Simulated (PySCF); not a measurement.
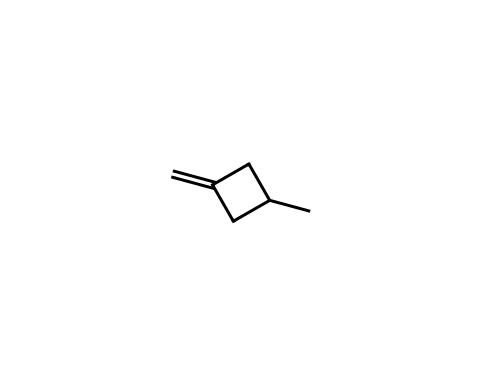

Source: calculation with PySCF.

Skeletal drawing of a molecule.

Question: Write the SMILES.

Answer: C=C1CC(C)C1

Question: What is the molecular formula?

Answer: C6H10.

Question: An optimisation with PBE0-D3(BJ)/def2-SVP gave a structure of which point group?

Answer: Cs.

Run time: the PBE0-D3(BJ)/def2-SVP geometry optimisation behind this (16 atoms in its input) needed 40 s of wall time on one thread of Arm Neoverse V2, with a peak memory of 0.57 GiB. The host was shared with other jobs.
